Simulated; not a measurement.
## SbH2Cl (SMILES [H][Sb]([H])[Cl]): the energy, rung by rung

The species is SbH2Cl (4 atoms), meant as a singlet with charge 0. SMILES: `[H][Sb]([H])[Cl]`. The shape comes from GFN2-xTB, which is rough for such elements, and wasn't checked as a minimum.

```xyz
4

Sb    0.0579    0.1138    0.8142
H     1.4517    0.1209   -0.1639
H    -0.5700    1.3384   -0.1883
Cl   -0.9396   -1.5731   -0.4620
```

Quantity: the energy change with the Sb1–H3 bond stretched from 1.703 to 3.405 Å, in eV. The values are calculated.

```
                      level                    kind  program  value (eV)  less FCI/STO-3G  CPU time (all runs)
    PBE/STO-3G (restricted)                     GGA  unnamed        4.83            +1.32                3.9 s
 revPBE/STO-3G (restricted)                     GGA  unnamed        4.73            +1.22                3.9 s
 r2SCAN/STO-3G (restricted)                meta-GGA  unnamed        5.21            +1.70                 11 s
  BHLYP/STO-3G (restricted)           global hybrid  unnamed        6.23            +2.72                4.2 s
wB97M-V/STO-3G (restricted)  range-separated hybrid  unnamed        6.17            +2.66                 47 s
 B2PLYP/STO-3G (restricted)           double hybrid  unnamed        5.16            +1.65                  6 s
RPA@PBE/STO-3G (restricted)                     RPA  unnamed        4.45            +0.94                7.5 s
  CCSDT/STO-3G (restricted)   coupled cluster or CI  unnamed        3.51             0.00                1.4 s
                 FCI/STO-3G      exact in the basis  unnamed        3.51             0.00                2.2 s
```

FCI/STO-3G is exact within its basis and frozen core, so for wave-function methods in that basis the difference is their error; functionals converge differently with the basis, so for them it is only a difference. All-electron rows without a relativistic Hamiltonian named are non-relativistic. The first shape isn't each level's own minimum. The values span 3.51 to 6.23 eV. All rows use very small basis sets, so even the best lies far from the true value. In the correlated wave-function rows the outer d shell of Sb is correlated, in sets not made for it. CPU times are rough (shared hosts): they show what a rung costs within a factor of a few.

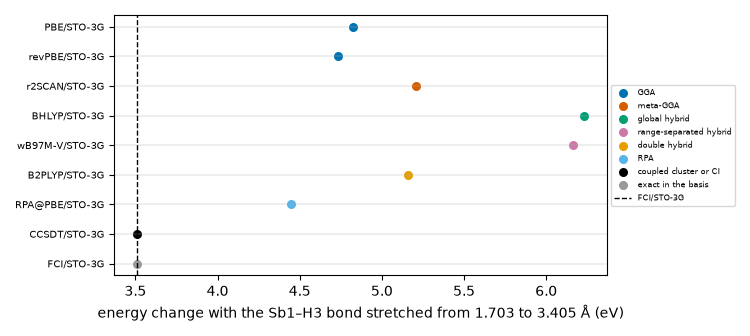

The values of the table, level by level.

Cost: 18 timed runs behind this (inputs of 4 atoms) took 0.66 to 25 s of wall time each (median 2.1 s), on one thread of Arm Neoverse V1. Launch command of the longest: `dft run run.yaml --threads 1 --pin off --max-ram 2610MiB --events-out events.jsonl --progress --plain --runs-dir runs`. The machines were shared, and the program was a development build.
